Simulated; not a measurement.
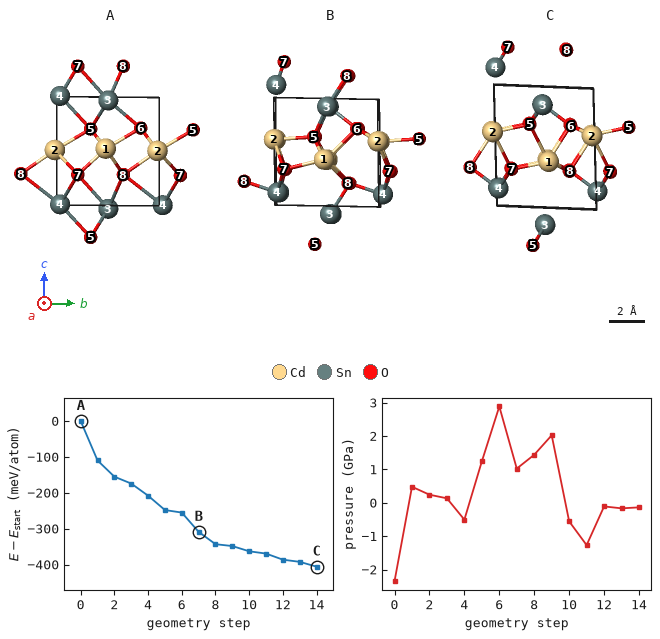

Frames of a relaxation of crystalline CdSnO2 (a generated structure, set up in P1) (coarse preliminary run), marked on the history of the run. The picture is a ball-and-stick view of the cell of the calculation, seen along the a axis.

All numbers below come from DFT PBE, scalar-relativistic, plane waves, PAW.

Input file:
```yaml
crystal:
  lattice:
    - [3.4857060718, 0.0120912804, 0.0336519594]
    - [0.0209427119, 5.9444522052, -0.0253025211]
    - [0.0602675387, -0.0261623208, 6.2781647967]
  atoms:
    - { symbol: Cd, position: [0.5010288097, 0.4777772801, 0.524965477] }
    - { symbol: Cd, position: [0.0497624852, 0.9820915246, 0.5079061379] }
    - { symbol: Sn, position: [0.4937614949, 0.5028609601, -0.0304497535] }
    - { symbol: Sn, position: [-0.0198810339, 0.0328558409, 0.0073552169] }
    - { symbol: O, position: [0.954861873, 0.3303614469, 0.7043887658] }
    - { symbol: O, position: [0.4469621597, 0.8184456838, 0.7169128524] }
    - { symbol: O, position: [0.5372037903, 0.2054271752, 0.2824746885] }
    - { symbol: O, position: [0.0363004212, 0.6501800885, 0.2864466148] }
basis:
  ecutwfc: 420
kpoints:
  mp_grid: { grid: [6, 4, 4] }
hamiltonian:
  xc: pbe
scf:
  occupations: { method: gaussian, width: 0.2 }
  lower_state_search: "off"
output:
  forces: true
  stress: true
  eigenvalues: true
relax:
  adjacent_minimum: "off"
  f_tol: 0.025
  max_steps: 60
  cell: { stress_tol: 0.25 }
```

Run as
```bash
dft run input.yaml --threads 1 --pin off --max-ram 2048MiB --backend cpu --events-out ev --progress --plain --runs-dir out
```

Q: Describe the path.

A: The run was cut off at its time limit before the relaxation converged, so the last structure is only a point on the way. Over 14 geometry steps the energy falls by 406 meV per atom. The largest force component goes from 2.3 to 0.23 eV/Å. The pressure goes from −2.35 to −0.14 GPa. The atom that moves furthest relative to the cell is Cd1 (1.02 Å along [1 1 −3]). Largest moves by element: Cd 1.02 Å, Sn 1.00 Å, O 0.53 Å. The volume changes by +7.3 %, with a 3.486 → 3.460 Å (−0.8 %), b 5.945 → 5.766 Å (−3.0 %), c 6.279 → 7.012 Å (+11.7 %), α 90.5° → 93.8°, β 88.9° → 91.0°, γ 89.6° → 88.5°. Some distances before and after: Sn4–O5 2.610 → 3.862 Å, Sn3–O7 2.660 → 3.861 Å, Sn3–O8 2.664 → 3.790 Å, Sn3–O8 (another image) 2.905 → 3.939 Å. Near contacts open: Cd1–O5 (2.37 → 3.12 Å). Bond angles that change, for instance: O7–Cd1–O8 82.3° → 121.2°, O5–Cd2–O8 169.9° → 134.1°, O6–Cd1–O7 167.3° → 133.6°. The space group stays P1 (No. 1). From step 0 to 7: O7 moves most (0.73 Å), volume −1.3 %, energy −309 meV per atom. From step 7 to 14: O8 moves most (0.71 Å), volume +8.7 %, energy −97.0 meV per atom.

```json
{"step": "0", "E − E(0), meV/atom": "0.00", "largest force component, eV/Å": "2.2972", "pressure, GPa": "-2.35", "volume, Å³/atom": "16.259"}
{"step": "1", "E − E(0), meV/atom": "-109.81", "largest force component, eV/Å": "0.7683", "pressure, GPa": "0.48", "volume, Å³/atom": "15.526"}
{"step": "2", "E − E(0), meV/atom": "-155.02", "largest force component, eV/Å": "0.5931", "pressure, GPa": "0.24", "volume, Å³/atom": "15.496"}
{"step": "3", "E − E(0), meV/atom": "-174.20", "largest force component, eV/Å": "0.4516", "pressure, GPa": "0.14", "volume, Å³/atom": "15.652"}
{"step": "4", "E − E(0), meV/atom": "-207.99", "largest force component, eV/Å": "0.8000", "pressure, GPa": "-0.50", "volume, Å³/atom": "15.780"}
{"step": "5", "E − E(0), meV/atom": "-247.99", "largest force component, eV/Å": "0.7619", "pressure, GPa": "1.24", "volume, Å³/atom": "15.803"}
{"step": "6", "E − E(0), meV/atom": "-255.06", "largest force component, eV/Å": "2.3076", "pressure, GPa": "2.89", "volume, Å³/atom": "15.968"}
{"step": "7", "E − E(0), meV/atom": "-308.82", "largest force component, eV/Å": "0.9824", "pressure, GPa": "1.03", "volume, Å³/atom": "16.044"}
{"step": "8", "E − E(0), meV/atom": "-343.14", "largest force component, eV/Å": "0.3901", "pressure, GPa": "1.44", "volume, Å³/atom": "15.930"}
{"step": "9", "E − E(0), meV/atom": "-348.32", "largest force component, eV/Å": "0.7272", "pressure, GPa": "2.02", "volume, Å³/atom": "16.086"}
{"step": "10", "E − E(0), meV/atom": "-362.94", "largest force component, eV/Å": "0.4978", "pressure, GPa": "-0.56", "volume, Å³/atom": "16.798"}
{"step": "11", "E − E(0), meV/atom": "-369.32", "largest force component, eV/Å": "0.3995", "pressure, GPa": "-1.27", "volume, Å³/atom": "16.978"}
{"step": "12", "E − E(0), meV/atom": "-386.31", "largest force component, eV/Å": "0.2413", "pressure, GPa": "-0.11", "volume, Å³/atom": "17.280"}
{"step": "13", "E − E(0), meV/atom": "-392.35", "largest force component, eV/Å": "0.3267", "pressure, GPa": "-0.16", "volume, Å³/atom": "17.412"}
{"step": "14", "E − E(0), meV/atom": "-405.79", "largest force component, eV/Å": "0.2273", "pressure, GPa": "-0.14", "volume, Å³/atom": "17.439"}
```

Time and hardware: the PBE cell relaxation behind this (8 atoms in its input) was stopped at its time limit after 5.3 min of wall time on one thread of Intel Xeon 6975P-C (Granite Rapids), with a peak memory of 0.64 GiB. The host was shared, so the time is rough. The program was a development build.
